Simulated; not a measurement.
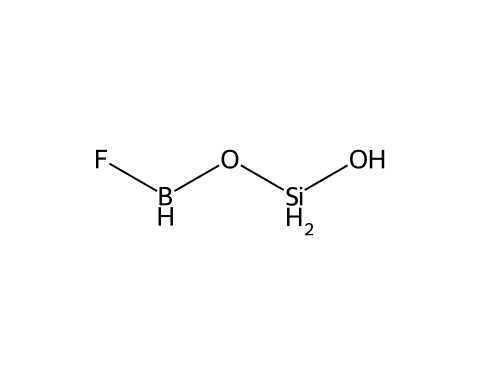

**Give its SMILES.**

O[SiH2]OBF

**Give the formula, hydrogens included.**

BFH4O2Si.

**An optimisation with PBE0-D4/def2-TZVP gave a structure of which point group?**

C1. Other conformers may differ.

The parts below concern this one geometry. Atoms keep their numbers from picture to picture. The geometry was computed by an optimisation with PBE0-D4/def2-TZVP.

Dipole moment

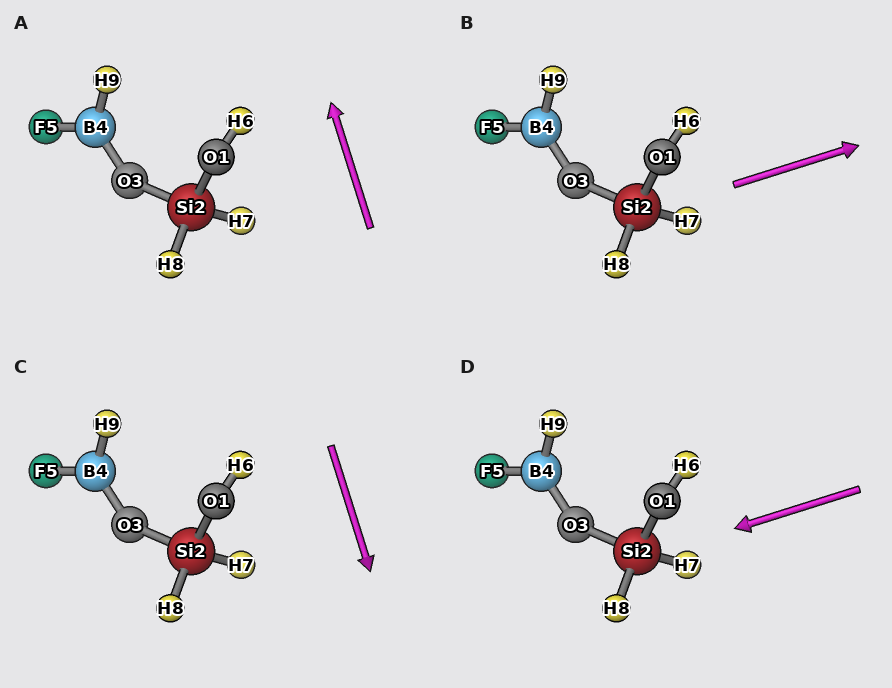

The same molecule four times, each with an arrow. Level of theory: RKS PBE0-D4/def2-TZVP.

**Which arrow points along the dipole moment, from the negative to the positive end?**

B. The dipole moment is 2.21 D; it points from the side of F5 to the side of H6 (the outermost atoms at the two ends).

Levels of theory compared

Program: an electronic-structure code.

Compare HOMO energy (eV) at these levels: B3LYP-D4/def2-TZVPP; HSE06 (plane-wave form)-D4/def2-TZVPP; PBE-D4/def2-TZVPP; PBE0-D4/def2-SVP; PBE0-D4/def2-TZVPP; r2SCAN0-D4/def2-TZVPP; revPBE-D4/def2-TZVPP; ωB97M-V/def2-QZVPP; ωB97M-V/def2-SVP; ωB97M-V/def2-TZVPP; ωB97X-V/def2-TZVPP.

```tsv
level	HOMO energy (eV)
B3LYP-D4/def2-TZVPP	−9.04
HSE06 (plane-wave form)-D4/def2-TZVPP	−8.83
PBE-D4/def2-TZVPP	−7.79
PBE0-D4/def2-SVP	−9.13
PBE0-D4/def2-TZVPP	−9.24
r2SCAN0-D4/def2-TZVPP	−9.47
revPBE-D4/def2-TZVPP	−7.75
ωB97M-V/def2-QZVPP	−11.55
ωB97M-V/def2-SVP	−11.37
ωB97M-V/def2-TZVPP	−11.52
ωB97X-V/def2-TZVPP	−11.69
```

Vibrations

Harmonic vibrations computed with RKS PBE0-D4/def2-TZVP at a stationary point of the same level.

**List the wavenumbers.**

21 modes: 52, 97, 101, 242, 321, 453, 641, 769, 815, 851, 907, 925, 953, 978, 1108, 1234, 1452, 2242, 2287, 2627, 3931 cm⁻¹.

Run times: 13 timed runs behind this (inputs of 9 atoms) needed 1.4 s to 2.6 min of wall time each (median 6 s), on 2 threads of Arm Neoverse V1. Among them: PBE0-D4/def2-SVP single point, 1.4 s; PBE-D4/def2-TZVPP single point, 3.3 s; wB97M-V/def2-SVP single point, 5.5 s; wB97X-V/def2-TZVPP single point, 10 s; wB97M-V/def2-QZVPP single point, 24 s; PBE0-D4/def2-TZVP vibrational analysis, 2.6 min. This isn't a like-for-like benchmark. The hosts were shared, and the program was a development build.
